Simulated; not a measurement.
# GeH₂ClOF: molecular dynamics (part 1 of 5)

The run: molecular dynamics of GeH₂ClOF. Method and program: RKS PBE-D4/def2-SVP.

It belongs to a series of runs on one base structure; here: dynamics from the highest image of the converged band. Figures and captions count atoms from 1; the log counts them from 0 in places.

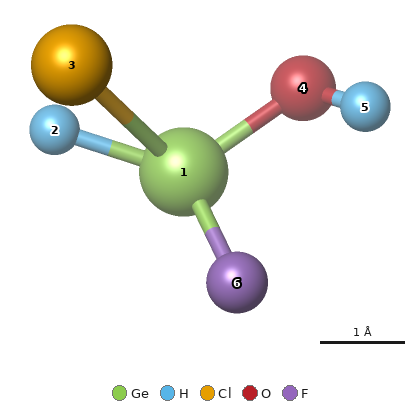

Figure 1. The structure as given in the input (ball-and-stick view, seen at a tilt; atoms are numbered from 1 in the order of the input). Sticks mark near contacts.

Input
```yaml
crystal:
  periodic: [false, false, false]
  atoms:
    - { symbol: Ge, position_ang: [-0.350232, -0.009433, 0.52161] }
    - { symbol: H, position_ang: [0.906863, -0.025241, 1.54295] }
    - { symbol: Cl, position_ang: [2.127422, 0.088973, 0.238034] }
    - { symbol: O, position_ang: [-1.018707, 1.411646, -0.315513] }
    - { symbol: H, position_ang: [-1.220276, 1.19093, -1.249052] }
    - { symbol: F, position_ang: [-0.770568, -1.369875, -0.512228] }
basis:
  gaussian: { orbitals: def2-SVP }
hamiltonian:
  xc: pbe
  dispersion: d4
md:
  timestep: 0.5
  n_steps: 200
  ensemble: nve
  temperature: 100.0
  initial_velocities: maxwell_boltzmann
  seed: 5501
```

Machine: 2 threads of Arm Neoverse V1, 24 GiB of memory available, shared host.

Launched with:
```bash
dft run input.yaml --threads 2 --pin off --max-ram 3072MiB --backend cpu --events-out ev --progress --plain --runs-dir out
```

What the program printed
```
Engine: dft, aarch64-unknown-linux-gnu
Functional definition: PBE
  parameter kappa = 0.804
  parameter beta = 0.06672455060314922
  exchange = pbe_x(kappa = kappa, mu = beta*pi^2/3)
  correlation = pbe_c(beta = beta)
953 factors; their error is unknown
mean field evaluation 1: about -73797.8532 eV, gradient 6.5e1 eV
mean field evaluation 2: about -73722.7237 eV, gradient 1.8e2 eV
mean field evaluation 4: about -73804.0503 eV, gradient 1.9e1 eV
mean field evaluation 8: about -73805.0390 eV, gradient 2.6e-1 eV
mean field evaluation 16: about -73804.9813 eV, gradient 7.4e-5 eV
mean field -73804.98133239 eV, -2712.2830371523 hartree, gradient 6.0e-5 eV, S^2 0.000000; 0 other end points of the search recorded, 0 dependent functions left out
the calculation of the forces begins
reference -73804.98136079 eV, -2712.2830381959 hartree; 34, 34 occupied and 54, 54 virtual orbitals, 953 factors
md step     0: t =     0.00 fs  T =   100.0 K  F+E_penalty+E_count = -73805.10278431 eV  E_kin = 0.051704 eV  conserved = -73805.05108031 eV  (28 SCF iters)
these checks for a lower state are left out or cut short: starts, cluster_reference, orbital_swaps, neighbouring_geometries, increment
953 factors; their error is unknown
mean field -73804.98102559 eV, -2712.2830258777 hartree, gradient 2.3e-5 eV, S^2 0.000000; 0 other end points of the search recorded, 0 dependent functions left out
the calculation of the forces begins
reference -73804.98105400 eV, -2712.2830269215 hartree; 34, 34 occupied and 54, 54 virtual orbitals, 953 factors
md step     1: t =     0.50 fs  T =    99.5 K  F+E_penalty+E_count = -73805.10251248 eV  E_kin = 0.051433 eV  conserved = -73805.05107925 eV  (30 SCF iters)
[... from here on the SCF iterations and repeated set-up lines of each step are left out, up to the last step ...]
md step     2: t =     1.00 fs  T =    98.2 K  F+E_penalty+E_count = -73805.10183965 eV  E_kin = 0.050763 eV  conserved = -73805.05107628 eV  (30 SCF iters)
md step     3: t =     1.50 fs  T =    96.2 K  F+E_penalty+E_count = -73805.10081275 eV  E_kin = 0.049740 eV  conserved = -73805.05107231 eV  (30 SCF iters)
md step     4: t =     2.00 fs  T =    93.7 K  F+E_penalty+E_count = -73805.09949894 eV  E_kin = 0.048431 eV  conserved = -73805.05106787 eV  (30 SCF iters)
md step     5: t =     2.50 fs  T =    90.7 K  F+E_penalty+E_count = -73805.09797345 eV  E_kin = 0.046910 eV  conserved = -73805.05106336 eV  (30 SCF iters)
md step     6: t =     3.00 fs  T =    87.5 K  F+E_penalty+E_count = -73805.09630860 eV  E_kin = 0.045249 eV  conserved = -73805.05105951 eV  (30 SCF iters)
md step     7: t =     3.50 fs  T =    84.2 K  F+E_penalty+E_count = -73805.09456590 eV  E_kin = 0.043509 eV  conserved = -73805.05105646 eV  (30 SCF iters)
md step     8: t =     4.00 fs  T =    80.7 K  F+E_penalty+E_count = -73805.09279502 eV  E_kin = 0.041741 eV  conserved = -73805.05105396 eV  (24 SCF iters)
md step     9: t =     4.50 fs  T =    77.3 K  F+E_penalty+E_count = -73805.09103708 eV  E_kin = 0.039985 eV  conserved = -73805.05105172 eV  (24 SCF iters)
md step    10: t =     5.00 fs  T =    74.0 K  F+E_penalty+E_count = -73805.08932865 eV  E_kin = 0.038279 eV  conserved = -73805.05104964 eV  (23 SCF iters)
md step    11: t =     5.50 fs  T =    70.9 K  F+E_penalty+E_count = -73805.08770356 eV  E_kin = 0.036656 eV  conserved = -73805.05104793 eV  (23 SCF iters)
md step    12: t =     6.00 fs  T =    68.0 K  F+E_penalty+E_count = -73805.08619033 eV  E_kin = 0.035144 eV  conserved = -73805.05104680 eV  (24 SCF iters)
md step    13: t =     6.50 fs  T =    65.3 K  F+E_penalty+E_count = -73805.08480717 eV  E_kin = 0.033760 eV  conserved = -73805.05104669 eV  (24 SCF iters)
md step    14: t =     7.00 fs  T =    62.9 K  F+E_penalty+E_count = -73805.08355590 eV  E_kin = 0.032508 eV  conserved = -73805.05104779 eV  (24 SCF iters)
md step    15: t =     7.50 fs  T =    60.7 K  F+E_penalty+E_count = -73805.08241925 eV  E_kin = 0.031369 eV  conserved = -73805.05104997 eV  (24 SCF iters)
md step    16: t =     8.00 fs  T =    58.6 K  F+E_penalty+E_count = -73805.08136314 eV  E_kin = 0.030311 eV  conserved = -73805.05105235 eV  (23 SCF iters)
md step    17: t =     8.50 fs  T =    56.7 K  F+E_penalty+E_count = -73805.08034633 eV  E_kin = 0.029292 eV  conserved = -73805.05105478 eV  (23 SCF iters)
md step    18: t =     9.00 fs  T =    54.7 K  F+E_penalty+E_count = -73805.07933084 eV  E_kin = 0.028275 eV  conserved = -73805.05105616 eV  (24 SCF iters)
md step    19: t =     9.50 fs  T =    52.7 K  F+E_penalty+E_count = -73805.07829545 eV  E_kin = 0.027239 eV  conserved = -73805.05105596 eV  (24 SCF iters)
md step    20: t =    10.00 fs  T =    50.7 K  F+E_penalty+E_count = -73805.07724391 eV  E_kin = 0.026190 eV  conserved = -73805.05105405 eV  (24 SCF iters)
md step    21: t =    10.50 fs  T =    48.7 K  F+E_penalty+E_count = -73805.07620694 eV  E_kin = 0.025156 eV  conserved = -73805.05105068 eV  (29 SCF iters)
md step    22: t =    11.00 fs  T =    46.8 K  F+E_penalty+E_count = -73805.07523757 eV  E_kin = 0.024191 eV  conserved = -73805.05104655 eV  (24 SCF iters)
md step    23: t =    11.50 fs  T =    45.2 K  F+E_penalty+E_count = -73805.07440159 eV  E_kin = 0.023359 eV  conserved = -73805.05104223 eV  (24 SCF iters)
md step    24: t =    12.00 fs  T =    44.0 K  F+E_penalty+E_count = -73805.07376642 eV  E_kin = 0.022730 eV  conserved = -73805.05103674 eV  (23 SCF iters)
md step    25: t =    12.50 fs  T =    43.3 K  F+E_penalty+E_count = -73805.07339975 eV  E_kin = 0.022367 eV  conserved = -73805.05103313 eV  (23 SCF iters)
md step    26: t =    13.00 fs  T =    43.2 K  F+E_penalty+E_count = -73805.07335814 eV  E_kin = 0.022328 eV  conserved = -73805.05102991 eV  (23 SCF iters)
md step    27: t =    13.50 fs  T =    43.8 K  F+E_penalty+E_count = -73805.07369301 eV  E_kin = 0.022666 eV  conserved = -73805.05102686 eV  (24 SCF iters)
md step    28: t =    14.00 fs  T =    45.3 K  F+E_penalty+E_count = -73805.07445114 eV  E_kin = 0.023427 eV  conserved = -73805.05102432 eV  (24 SCF iters)
md step    29: t =    14.50 fs  T =    47.7 K  F+E_penalty+E_count = -73805.07567296 eV  E_kin = 0.024651 eV  conserved = -73805.05102236 eV  (24 SCF iters)
md step    30: t =    15.00 fs  T =    51.0 K  F+E_penalty+E_count = -73805.07738959 eV  E_kin = 0.026368 eV  conserved = -73805.05102134 eV  (24 SCF iters)
md step    31: t =    15.50 fs  T =    55.3 K  F+E_penalty+E_count = -73805.07961727 eV  E_kin = 0.028596 eV  conserved = -73805.05102152 eV  (24 SCF iters)
md step    32: t =    16.00 fs  T =    60.6 K  F+E_penalty+E_count = -73805.08235461 eV  E_kin = 0.031330 eV  conserved = -73805.05102429 eV  (30 SCF iters)
md step    33: t =    16.50 fs  T =    66.8 K  F+E_penalty+E_count = -73805.08557701 eV  E_kin = 0.034551 eV  conserved = -73805.05102644 eV  (30 SCF iters)
md step    34: t =    17.00 fs  T =    73.9 K  F+E_penalty+E_count = -73805.08925160 eV  E_kin = 0.038223 eV  conserved = -73805.05102860 eV  (30 SCF iters)
md step    35: t =    17.50 fs  T =    81.8 K  F+E_penalty+E_count = -73805.09334372 eV  E_kin = 0.042314 eV  conserved = -73805.05102974 eV  (30 SCF iters)
md step    36: t =    18.00 fs  T =    90.5 K  F+E_penalty+E_count = -73805.09783448 eV  E_kin = 0.046806 eV  conserved = -73805.05102886 eV  (29 SCF iters)
md step    37: t =    18.50 fs  T =   100.0 K  F+E_penalty+E_count = -73805.10273663 eV  E_kin = 0.051711 eV  conserved = -73805.05102556 eV  (29 SCF iters)
md step    38: t =    19.00 fs  T =   110.4 K  F+E_penalty+E_count = -73805.10810473 eV  E_kin = 0.057086 eV  conserved = -73805.05101895 eV  (29 SCF iters)
md step    39: t =    19.50 fs  T =   121.9 K  F+E_penalty+E_count = -73805.11404128 eV  E_kin = 0.063032 eV  conserved = -73805.05100955 eV  (29 SCF iters)
md step    40: t =    20.00 fs  T =   134.8 K  F+E_penalty+E_count = -73805.12069294 eV  E_kin = 0.069695 eV  conserved = -73805.05099798 eV  (29 SCF iters)
md step    41: t =    20.50 fs  T =   149.4 K  F+E_penalty+E_count = -73805.12824326 eV  E_kin = 0.077259 eV  conserved = -73805.05098446 eV  (29 SCF iters)
md step    42: t =    21.00 fs  T =   166.2 K  F+E_penalty+E_count = -73805.13690597 eV  E_kin = 0.085936 eV  conserved = -73805.05096955 eV  (29 SCF iters)
md step    43: t =    21.50 fs  T =   185.6 K  F+E_penalty+E_count = -73805.14691905 eV  E_kin = 0.095966 eV  conserved = -73805.05095339 eV  (30 SCF iters)
md step    44: t =    22.00 fs  T =   208.1 K  F+E_penalty+E_count = -73805.15854249 eV  E_kin = 0.107606 eV  conserved = -73805.05093605 eV  (30 SCF iters)
md step    45: t =    22.50 fs  T =   234.3 K  F+E_penalty+E_count = -73805.17205680 eV  E_kin = 0.121138 eV  conserved = -73805.05091897 eV  (29 SCF iters)
md step    46: t =    23.00 fs  T =   264.7 K  F+E_penalty+E_count = -73805.18775154 eV  E_kin = 0.136848 eV  conserved = -73805.05090317 eV  (29 SCF iters)
md step    47: t =    23.50 fs  T =   299.8 K  F+E_penalty+E_count = -73805.20590443 eV  E_kin = 0.155012 eV  conserved = -73805.05089249 eV  (29 SCF iters)
md step    48: t =    24.00 fs  T =   340.1 K  F+E_penalty+E_count = -73805.22673299 eV  E_kin = 0.175841 eV  conserved = -73805.05089221 eV  (29 SCF iters)
md step    49: t =    24.50 fs  T =   385.7 K  F+E_penalty+E_count = -73805.25031809 eV  E_kin = 0.199407 eV  conserved = -73805.05091123 eV  (28 SCF iters)
md step    50: t =    25.00 fs  T =   436.2 K  F+E_penalty+E_count = -73805.27648458 eV  E_kin = 0.225523 eV  conserved = -73805.05096147 eV  (26 SCF iters, 3 dispersion substeps)
md step    51: t =    25.50 fs  T =   490.4 K  F+E_penalty+E_count = -73805.30463787 eV  E_kin = 0.253578 eV  conserved = -73805.05105942 eV  (26 SCF iters, 3 dispersion substeps)
md step    52: t =    26.00 fs  T =   546.0 K  F+E_penalty+E_count = -73805.33355067 eV  E_kin = 0.282327 eV  conserved = -73805.05122327 eV  (26 SCF iters, 3 dispersion substeps)
md step    53: t =    26.50 fs  T =   598.9 K  F+E_penalty+E_count = -73805.36113362 eV  E_kin = 0.309665 eV  conserved = -73805.05146855 eV  (26 SCF iters, 3 dispersion substeps)
md step    54: t =    27.00 fs  T =   643.0 K  F+E_penalty+E_count = -73805.38427510 eV  E_kin = 0.332481 eV  conserved = -73805.05179374 eV  (26 SCF iters, 3 dispersion substeps)
md step    55: t =    27.50 fs  T =   670.7 K  F+E_penalty+E_count = -73805.39895145 eV  E_kin = 0.346793 eV  conserved = -73805.05215824 eV  (26 SCF iters, 3 dispersion substeps)
md step    56: t =    28.00 fs  T =   674.0 K  F+E_penalty+E_count = -73805.40093367 eV  E_kin = 0.348479 eV  conserved = -73805.05245452 eV  (26 SCF iters, 3 dispersion substeps)
md step    57: t =    28.50 fs  T =   647.8 K  F+E_penalty+E_count = -73805.38744791 eV  E_kin = 0.334946 eV  conserved = -73805.05250230 eV  (26 SCF iters, 3 dispersion substeps)
md step    58: t =    29.00 fs  T =   595.0 K  F+E_penalty+E_count = -73805.35975839 eV  E_kin = 0.307642 eV  conserved = -73805.05211634 eV  (26 SCF iters, 3 dispersion substeps)
md step    59: t =    29.50 fs  T =   530.6 K  F+E_penalty+E_count = -73805.32559303 eV  E_kin = 0.274326 eV  conserved = -73805.05126744 eV  (26 SCF iters, 3 dispersion substeps)
md step    60: t =    30.00 fs  T =   481.2 K  F+E_penalty+E_count = -73805.29907133 eV  E_kin = 0.248821 eV  conserved = -73805.05025051 eV  (26 SCF iters, 3 dispersion substeps)
md step    61: t =    30.50 fs  T =   476.5 K  F+E_penalty+E_count = -73805.29597501 eV  E_kin = 0.246346 eV  conserved = -73805.04962930 eV  (26 SCF iters, 3 dispersion substeps)
md step    62: t =    31.00 fs  T =   533.2 K  F+E_penalty+E_count = -73805.32551670 eV  E_kin = 0.275666 eV  conserved = -73805.04985098 eV  (25 SCF iters, 3 dispersion substeps)
md step    63: t =    31.50 fs  T =   644.5 K  F+E_penalty+E_count = -73805.38410685 eV  E_kin = 0.333257 eV  conserved = -73805.05085028 eV  (26 SCF iters, 3 dispersion substeps)
md step    64: t =    32.00 fs  T =   782.0 K  F+E_penalty+E_count = -73805.45644435 eV  E_kin = 0.404351 eV  conserved = -73805.05209371 eV  (26 SCF iters, 3 dispersion substeps)
md step    65: t =    32.50 fs  T =   909.5 K  F+E_penalty+E_count = -73805.52325180 eV  E_kin = 0.470238 eV  conserved = -73805.05301381 eV  (27 SCF iters, 3 dispersion substeps)
md step    66: t =    33.00 fs  T =   998.6 K  F+E_penalty+E_count = -73805.56968456 eV  E_kin = 0.516329 eV  conserved = -73805.05335514 eV  (28 SCF iters, 3 dispersion substeps)
md step    67: t =    33.50 fs  T =  1037.1 K  F+E_penalty+E_count = -73805.58942849 eV  E_kin = 0.536244 eV  conserved = -73805.05318459 eV  (27 SCF iters, 3 dispersion substeps)
md step    68: t =    34.00 fs  T =  1027.7 K  F+E_penalty+E_count = -73805.58406691 eV  E_kin = 0.531356 eV  conserved = -73805.05271136 eV  (27 SCF iters, 3 dispersion substeps)
md step    69: t =    34.50 fs  T =   982.5 K  F+E_penalty+E_count = -73805.56013029 eV  E_kin = 0.507994 eV  conserved = -73805.05213605 eV  (27 SCF iters, 3 dispersion substeps)
md step    70: t =    35.00 fs  T =   917.7 K  F+E_penalty+E_count = -73805.52608778 eV  E_kin = 0.474501 eV  conserved = -73805.05158725 eV  (27 SCF iters, 3 dispersion substeps)
md step    71: t =    35.50 fs  T =   849.4 K  F+E_penalty+E_count = -73805.49030090 eV  E_kin = 0.439176 eV  conserved = -73805.05112506 eV  (27 SCF iters, 3 dispersion substeps)
md step    72: t =    36.00 fs  T =   791.5 K  F+E_penalty+E_count = -73805.45998289 eV  E_kin = 0.409216 eV  conserved = -73805.05076671 eV  (26 SCF iters, 3 dispersion substeps)
md step    73: t =    36.50 fs  T =   754.9 K  F+E_penalty+E_count = -73805.44082403 eV  E_kin = 0.390312 eV  conserved = -73805.05051186 eV  (27 SCF iters, 3 dispersion substeps)
md step    74: t =    37.00 fs  T =   747.6 K  F+E_penalty+E_count = -73805.43692305 eV  E_kin = 0.386565 eV  conserved = -73805.05035812 eV  (27 SCF iters, 3 dispersion substeps)
md step    75: t =    37.50 fs  T =   774.5 K  F+E_penalty+E_count = -73805.45076976 eV  E_kin = 0.400457 eV  conserved = -73805.05031241 eV  (27 SCF iters, 3 dispersion substeps)
md step    76: t =    38.00 fs  T =   836.9 K  F+E_penalty+E_count = -73805.48311555 eV  E_kin = 0.432720 eV  conserved = -73805.05039515 eV  (27 SCF iters, 3 dispersion substeps)
md step    77: t =    38.50 fs  T =   932.3 K  F+E_penalty+E_count = -73805.53266417 eV  E_kin = 0.482024 eV  conserved = -73805.05063997 eV  (26 SCF iters, 3 dispersion substeps)
md step    78: t =    39.00 fs  T =  1053.1 K  F+E_penalty+E_count = -73805.59560030 eV  E_kin = 0.544516 eV  conserved = -73805.05108460 eV  (26 SCF iters, 3 dispersion substeps)
md step    79: t =    39.50 fs  T =  1186.3 K  F+E_penalty+E_count = -73805.66510110 eV  E_kin = 0.613353 eV  conserved = -73805.05174834 eV  (26 SCF iters, 3 dispersion substeps)
md step    80: t =    40.00 fs  T =  1312.4 K  F+E_penalty+E_count = -73805.73117510 eV  E_kin = 0.678581 eV  conserved = -73805.05259443 eV  (26 SCF iters, 3 dispersion substeps)
md step    81: t =    40.50 fs  T =  1407.9 K  F+E_penalty+E_count = -73805.78142988 eV  E_kin = 0.727960 eV  conserved = -73805.05347012 eV  (26 SCF iters, 3 dispersion substeps)
md step    82: t =    41.00 fs  T =  1449.7 K  F+E_penalty+E_count = -73805.80361108 eV  E_kin = 0.749554 eV  conserved = -73805.05405667 eV  (25 SCF iters, 3 dispersion substeps)
md step    83: t =    41.50 fs  T =  1424.6 K  F+E_penalty+E_count = -73805.79050445 eV  E_kin = 0.736590 eV  conserved = -73805.05391449 eV  (25 SCF iters, 3 dispersion substeps)
md step    84: t =    42.00 fs  T =  1341.4 K  F+E_penalty+E_count = -73805.74628077 eV  E_kin = 0.693542 eV  conserved = -73805.05273862 eV  (25 SCF iters, 3 dispersion substeps)
md step    85: t =    42.50 fs  T =  1236.8 K  F+E_penalty+E_count = -73805.69030267 eV  E_kin = 0.639493 eV  conserved = -73805.05080921 eV  (25 SCF iters, 3 dispersion substeps)
md step    86: t =    43.00 fs  T =  1166.3 K  F+E_penalty+E_count = -73805.65218104 eV  E_kin = 0.603010 eV  conserved = -73805.04917089 eV  (25 SCF iters, 3 dispersion substeps)
md step    87: t =    43.50 fs  T =  1174.6 K  F+E_penalty+E_count = -73805.65630936 eV  E_kin = 0.607340 eV  conserved = -73805.04896964 eV  (25 SCF iters, 3 dispersion substeps)
md step    88: t =    44.00 fs  T =  1267.3 K  F+E_penalty+E_count = -73805.70562773 eV  E_kin = 0.655261 eV  conserved = -73805.05036635 eV  (28 SCF iters, 3 dispersion substeps)
md step    89: t =    44.50 fs  T =  1406.1 K  F+E_penalty+E_count = -73805.77940171 eV  E_kin = 0.727035 eV  conserved = -73805.05236637 eV  (25 SCF iters, 3 dispersion substeps)
md step    90: t =    45.00 fs  T =  1534.6 K  F+E_penalty+E_count = -73805.84725358 eV  E_kin = 0.793447 eV  conserved = -73805.05380636 eV  (26 SCF iters, 3 dispersion substeps)
md step    91: t =    45.50 fs  T =  1609.1 K  F+E_penalty+E_count = -73805.88615899 eV  E_kin = 0.831949 eV  conserved = -73805.05421033 eV  (27 SCF iters, 3 dispersion substeps)
md step    92: t =    46.00 fs  T =  1613.8 K  F+E_penalty+E_count = -73805.88817366 eV  E_kin = 0.834394 eV  conserved = -73805.05377963 eV  (27 SCF iters, 3 dispersion substeps)
md step    93: t =    46.50 fs  T =  1557.5 K  F+E_penalty+E_count = -73805.85824950 eV  E_kin = 0.805301 eV  conserved = -73805.05294835 eV  (27 SCF iters, 3 dispersion substeps)
md step    94: t =    47.00 fs  T =  1462.2 K  F+E_penalty+E_count = -73805.80808455 eV  E_kin = 0.756016 eV  conserved = -73805.05206880 eV  (27 SCF iters, 3 dispersion substeps)
md step    95: t =    47.50 fs  T =  1352.8 K  F+E_penalty+E_count = -73805.75075870 eV  E_kin = 0.699431 eV  conserved = -73805.05132727 eV  (27 SCF iters, 3 dispersion substeps)
md step    96: t =    48.00 fs  T =  1251.1 K  F+E_penalty+E_count = -73805.69767379 eV  E_kin = 0.646890 eV  conserved = -73805.05078396 eV  (27 SCF iters, 3 dispersion substeps)
md step    97: t =    48.50 fs  T =  1173.9 K  F+E_penalty+E_count = -73805.65739769 eV  E_kin = 0.606964 eV  conserved = -73805.05043386 eV  (27 SCF iters, 3 dispersion substeps)
md step    98: t =    49.00 fs  T =  1132.0 K  F+E_penalty+E_count = -73805.63555395 eV  E_kin = 0.585301 eV  conserved = -73805.05025331 eV  (27 SCF iters, 3 dispersion substeps)
md step    99: t =    49.50 fs  T =  1131.2 K  F+E_penalty+E_count = -73805.63507870 eV  E_kin = 0.584856 eV  conserved = -73805.05022314 eV  (27 SCF iters, 3 dispersion substeps)
md step   100: t =    50.00 fs  T =  1172.3 K  F+E_penalty+E_count = -73805.65646073 eV  E_kin = 0.606121 eV  conserved = -73805.05033970 eV  (27 SCF iters, 3 dispersion substeps)
md step   101: t =    50.50 fs  T =  1251.7 K  F+E_penalty+E_count = -73805.69778718 eV  E_kin = 0.647170 eV  conserved = -73805.05061703 eV  (27 SCF iters, 3 dispersion substeps)
md step   102: t =    51.00 fs  T =  1360.6 K  F+E_penalty+E_count = -73805.75456419 eV  E_kin = 0.703483 eV  conserved = -73805.05108080 eV  (27 SCF iters, 3 dispersion substeps)
md step   103: t =    51.50 fs  T =  1484.7 K  F+E_penalty+E_count = -73805.81941435 eV  E_kin = 0.767664 eV  conserved = -73805.05175013 eV  (25 SCF iters, 3 dispersion substeps)
md step   104: t =    52.00 fs  T =  1604.0 K  F+E_penalty+E_count = -73805.88194020 eV  E_kin = 0.829339 eV  conserved = -73805.05260167 eV  (26 SCF iters, 3 dispersion substeps)
md step   105: t =    52.50 fs  T =  1693.9 K  F+E_penalty+E_count = -73805.92931763 eV  E_kin = 0.875808 eV  conserved = -73805.05350933 eV  (25 SCF iters, 3 dispersion substeps)
md step   106: t =    53.00 fs  T =  1729.7 K  F+E_penalty+E_count = -73805.94848526 eV  E_kin = 0.894302 eV  conserved = -73805.05418345 eV  (26 SCF iters, 3 dispersion substeps)
md step   107: t =    53.50 fs  T =  1695.3 K  F+E_penalty+E_count = -73805.93070871 eV  E_kin = 0.876526 eV  conserved = -73805.05418259 eV  (26 SCF iters, 3 dispersion substeps)
md step   108: t =    54.00 fs  T =  1595.5 K  F+E_penalty+E_count = -73805.87805940 eV  E_kin = 0.824928 eV  conserved = -73805.05313163 eV  (26 SCF iters, 3 dispersion substeps)
```

Time and hardware: the PBE-D4/def2-SVP dynamics run behind this (6 atoms in its input) needed 4 min on 2 threads of Arm Neoverse V1. The machine was shared, so the time is rough. The program was a development build.
